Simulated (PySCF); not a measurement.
# C$_{4}$H$_{9}$AlO (SMILES C=CCC[O][AlH2]): what the fields show

The calculation's input:

```
{"job": {"kind": "nmr", "xc": "PBE0", "basis": "pcSseg-1"}, "charge": 0, "multiplicity": 1}
C     -2.749324     0.552398     0.866166
C     -1.906414    -0.182409     0.165943
C     -0.440789    -0.285498     0.442355
C      0.388743     0.147462    -0.770583
O      1.757387    -0.019141    -0.526621
Al     3.336343    -0.245210    -0.140865
H     -3.799732     0.594898     0.633649
H     -2.423954     1.140087     1.708818
H     -2.258119    -0.764178    -0.676392
H     -0.180289    -1.323369     0.673765
H     -0.166240     0.333383     1.298497
H      0.192712     1.202645    -0.993028
H      0.106757    -0.450966    -1.644395
H      4.149587    -1.305568    -0.892834
H      3.988917     0.613456     0.948716
```

Launched as:

```sh
OMP_NUM_THREADS=1 python probes_run.py task.json out
```

Geometry: GFN2-xTB.

All numbers below come from PySCF 2.14.0, PBE0/pcSseg-1, SCF density, gas phase, non-relativistic.

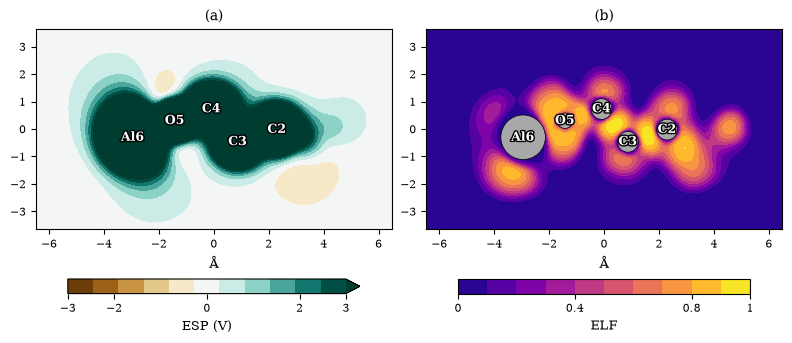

Figure 1. (a) electrostatic potential; (b) ELF on the plane of atoms C2, C3 and C4. Grey discs cover the atomic cores in the ELF map.

Question: Interpret the plot.

Answer:
- The section cuts through C, O and Al sites.
- C–O (1.40 Å): the ELF peaks at about 0.90 between the atoms: a shared but strongly polarised pair.
- Al–O (1.64 Å): the ELF peaks at about 0.85 in the valence shell of O, 0.6 Å from its nucleus, and is about 0.25 at the midpoint.
- C–C (1.50 Å): the ELF peaks at about 0.95 between the atoms, as expected for a shared electron pair.
- In this plane, outside the dense part of the molecule, the potential is most negative (−0.6 V) near O5.

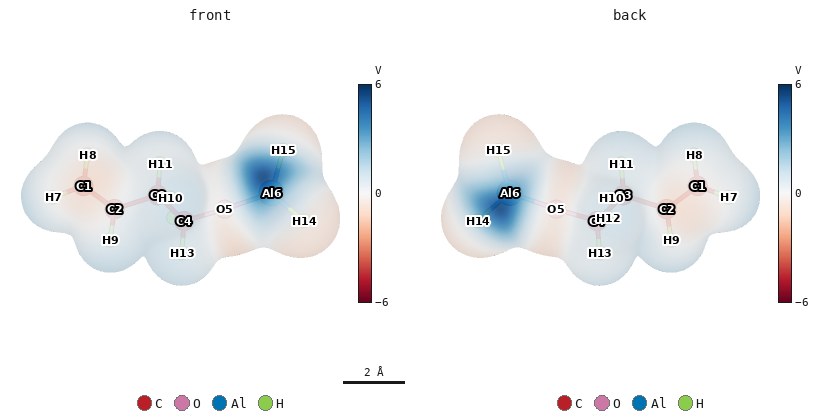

Figure 2. The molecular electrostatic potential painted on the density surface at 0.004 e/bohr³, seen from the front and from behind; the colour scale runs from red (negative) to blue (positive).

Question: Describe the electrostatic potential map.

Answer: The most negative region (about −0.7 V) lies over C1, C2 and O5, the most positive (about +4.9 V) over Al6.

Question: What dipole moment does the calculation give?

Answer: Its dipole moment is 1.03 D.

Cost: the PBE0/pcSseg-1 NMR shielding run behind this (15 atoms in its input) took 37 s on one thread of Intel Xeon at 2.7 GHz, with a peak memory of 0.72 GiB. The host was shared, so the time is rough.
